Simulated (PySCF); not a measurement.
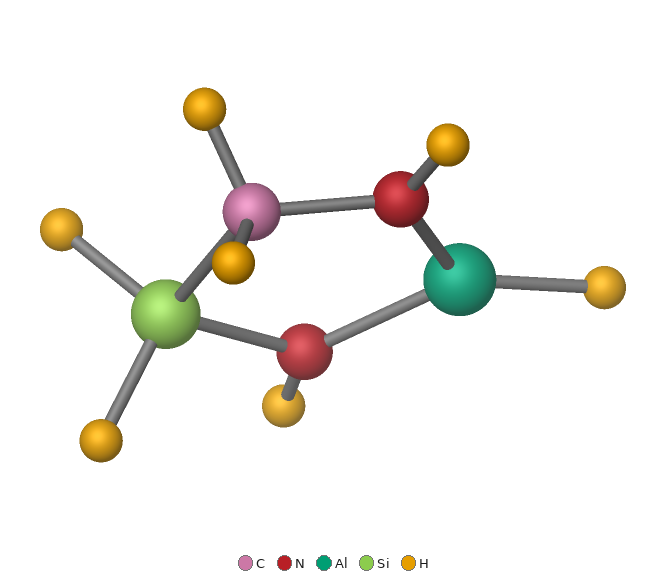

Every bond is drawn as one stick, whatever its order.

Computed geometry: GFN2-xTB optimisation. No frequency run is at hand to confirm it as a minimum.

> Give the formula.

CH7AlN2Si, 12 atoms: 1 carbon, 7 hydrogen, 1 aluminium, 2 nitrogen and 1 silicon.

> Name some functional groups or characteristic bonds that it holds.

Among them: Si–H bond, Si–N bond.

> Give the symmetry (Schoenflies symbol).

Cs.

> What is its SMILES?

C1[NH][AlH][NH][SiH2]1

> How many atoms are distinct by symmetry?

10: 1 C, 1 N, 1 Al, 1 N, 1 Si, 2 H, 1 H, 1 H, 1 H, 2 H.

More results for the same structure follow; atom numbers are the same in all pictures, views and colours differ.

### Geometry

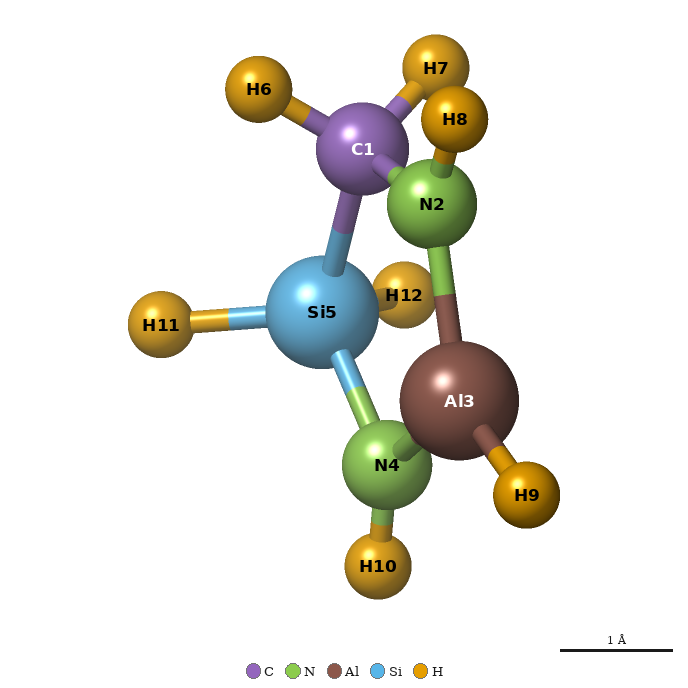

Numbered structure. No frequency run is at hand to confirm it as a minimum.

Give the bond lengths.

| bond | length (Å) |
| --- | --- |
| C1–N2 | 1.469 |
| C1–Si5 | 1.916 |
| C1–H6 | 1.096 |
| C1–H7 | 1.096 |
| N2–Al3 | 1.779 |
| N2–H8 | 1.012 |
| Al3–N4 | 1.803 |
| Al3–H9 | 1.514 |
| N4–Si5 | 1.740 |
| N4–H10 | 1.009 |
| Si5–H11 | 1.471 |
| Si5–H12 | 1.471 |

### Ring current

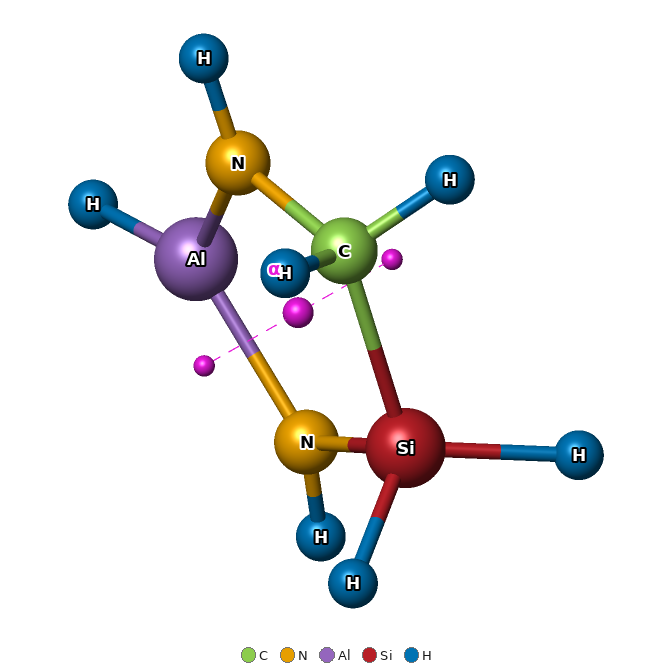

The small points mark where nucleus-independent chemical shifts (NICS) were computed: at the centre of each lettered ring and 1 Å above and below it. No frequency run is at hand to confirm it as a minimum. Method: GIAO PBE0/pcSseg-1 NMR shielding, non-relativistic, gas phase (PySCF 2.14.0).

Give NICS(0), NICS(1) and the out-of-plane component NICS(1)zz for each ring (means of the two sides).

```csv
ring,members,NICS(0),NICS(1),NICS(1)zz
α,CAlN2Si,−4.3,−1.4,0.0
```

Values in ppm.

> What do the values say about the ring currents?

Ring α: weak, as in a non-aromatic ring. NICS is one index among several.

### Excitation

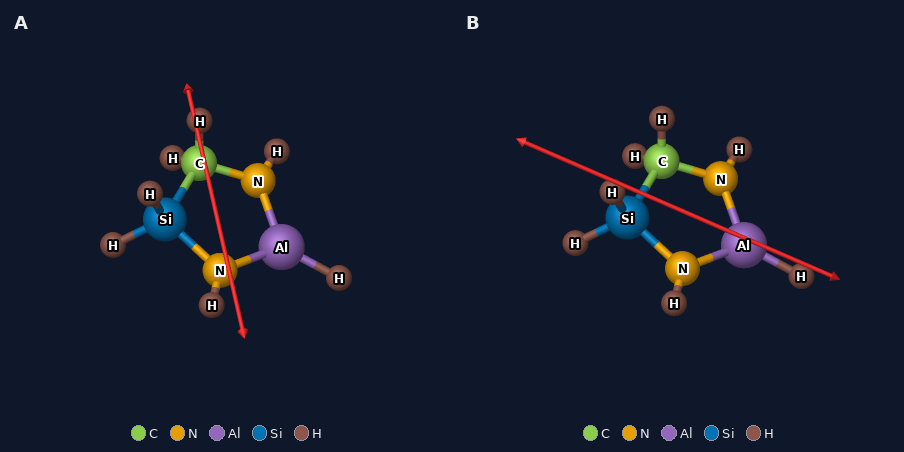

The double arrows show the directions of two transition dipoles from the ground state (lengths mean nothing). No frequency run is at hand to confirm it as a minimum. Level of theory: TDDFT CAM-B3LYP/def2-SVPD, vertical, gas phase, core orbitals frozen in the response (PySCF 2.14.0).

> One belongs to singlet state 2 and one to singlet state 7. Which is which?

A: state 2, 5.80 eV (214 nm), oscillator strength 0.032, mainly HOMO → LUMO+1 (weight 0.97).
B: state 7, 6.98 eV (178 nm), oscillator strength 0.11, mainly HOMO−1 → LUMO+1 (weight 0.94).

### NMR shielding

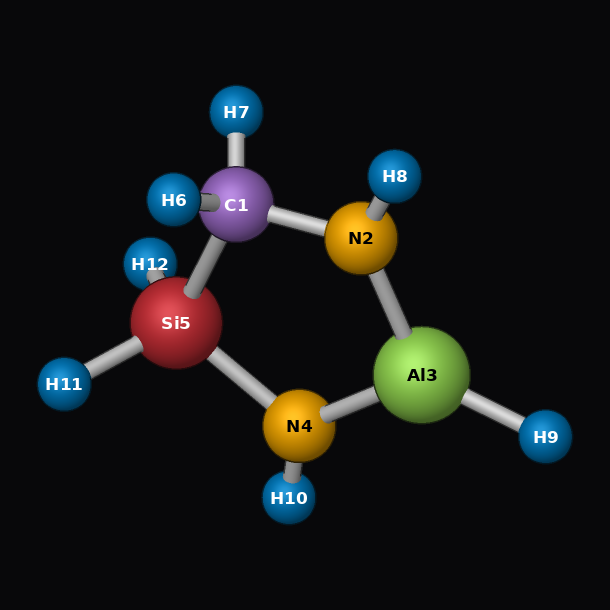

No frequency run is at hand to confirm it as a minimum. Method: GIAO PBE0/pcSseg-1 NMR shielding, non-relativistic, gas phase (PySCF 2.14.0). Principal shieldings σ11 ≤ σ22 ≤ σ33, span Ω = σ33 − σ11, skew κ = 3(σiso − σ22)/Ω.

Give the shielding tensors of the N atoms.

| atom | σ11 | σ22 | σ33 | σiso | Ω | κ |
| --- | --- | --- | --- | --- | --- | --- |
| N2 | 193.2 | 225.9 | 266.7 | 228.6 | 73.5 | 0.11 |
| N4 | 204.0 | 254.8 | 283.1 | 247.3 | 79.1 | −0.28 |

Shieldings and span in ppm.

The geometry is semi-empirical. Around Al, Si such bond lengths and angles can be off by a tenth of an ångström or more and by several degrees, and values that hang on the shape move with them.

Wall time of the runs with 12 atoms in the input: PBE0/pcSseg-1 NMR shielding, 23 s; TDDFT CAM-B3LYP/def2-SVPD, 36 s. They ran on one thread of Arm Neoverse N1. The times give a sense of scale, and aren't a controlled comparison. The hosts were shared with other jobs.
